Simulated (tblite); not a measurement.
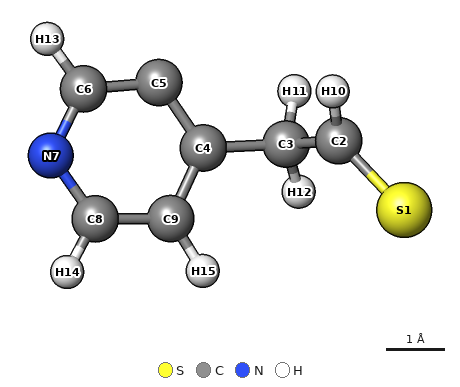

Starting structure of C$_{7}$H$_{6}$NS (multiplicity 2). The picture is a ball-and-stick view, seen face on.

These are results of GFN2-xTB geometry optimisation, gas phase in tblite 0.8.0, not measurements.

```xyz
15

S     3.5246    0.1379    1.1531
C     2.2251    0.9074    0.3888
C     1.4845    0.2601   -0.7386
C     0.0321    0.0378   -0.3909
C    -0.9416    0.9522   -0.7577
C    -2.2598    0.7150   -0.3976
N    -2.6556   -0.3537    0.3197
C    -1.6899   -1.2289    0.6915
C    -0.3505   -1.0889    0.3660
H     1.8851    1.9059    0.7096
H     1.5328    0.9434   -1.6014
H     1.9309   -0.6838   -1.0551
H    -3.0470    1.4094   -0.6674
H    -2.0377   -2.0870    1.2627
H     0.3626   -1.8188    0.6956
```

**Predict the outcome.**

S1 moves most after the best rigid fit: 0.44 Å. By element the largest moves are S 0.44 Å, H 0.21 Å, N 0.11 Å, C 0.10 Å. Near-neighbour distances that change, for instance: S1–C2 1.693 → 1.615 Å, N7–C8 1.355 → 1.315 Å, C6–N7 1.347 → 1.327 Å, C2–H10 1.103 → 1.086 Å. Among the angles between lasting bonds that change: C5–C6–N7 123.6° → 118.7°, C2–C3–C4 111.5° → 107.0°, C6–N7–C8 116.7° → 120.6°. Over 66 geometry steps the energy falls by 0.268 eV.

Final geometry:

```xyz
15

S     3.1525    0.1746    1.3908
C     2.1625    0.9178    0.3529
C     1.5025    0.2401   -0.7946
C     0.0541    0.0270   -0.4081
C    -0.9295    0.9393   -0.6862
C    -2.2330    0.7633   -0.3142
N    -2.5584   -0.3242    0.3723
C    -1.6477   -1.2260    0.6685
C    -0.3165   -1.1166    0.3046
H     1.9013    1.9601    0.5090
H     1.5493    0.8705   -1.6845
H     1.9805   -0.7209   -0.9872
H    -3.0281    1.4587   -0.5336
H    -2.0024   -2.0802    1.2298
H     0.4087   -1.8755    0.5589
```

The end point in the same view:

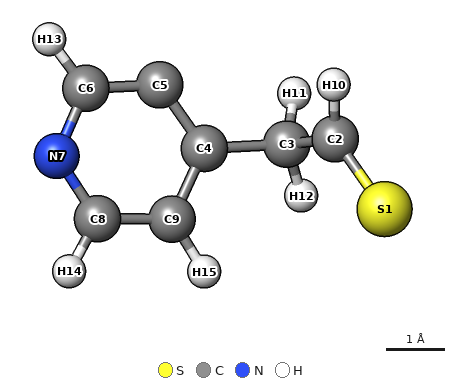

The GFN2-xTB geometry optimisation behind this (15 atoms in its input) took 0.47 s of wall time on one thread of Arm Neoverse V1, with a peak memory of 0.18 GiB. The host was shared with other jobs.
